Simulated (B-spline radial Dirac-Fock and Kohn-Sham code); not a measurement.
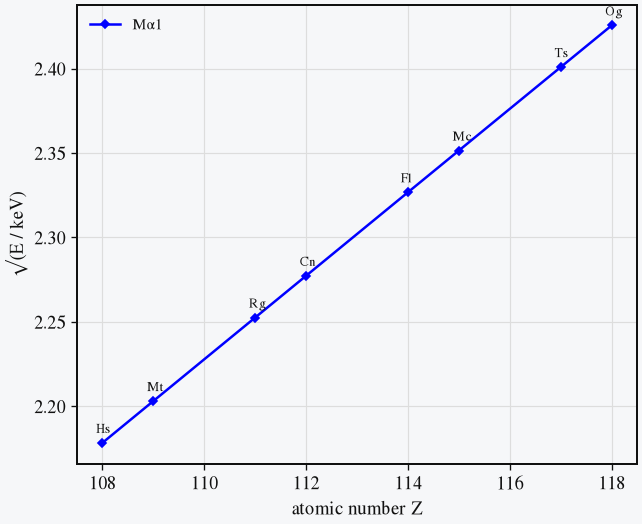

Fig. 1. A Moseley plot: square roots of X-ray line energies of free neutral atoms against atomic number. The figure is for Hs, Mt, Rg, Cn, Fl, Mc, Ts and Og. Method: Dirac–Fock ΔSCF (average of configuration, Fermi nucleus, Breit and QED terms, no correlation) (computed with a radial B-spline solver).

Summarise the result.

Mα1 runs from 4.745 keV (Hs) to 5.883 keV (Og), and its square root rises by 0.0247 √keV a unit of Z on average. The non-relativistic hydrogen-like slope for Mα1 is 0.0257 √keV.
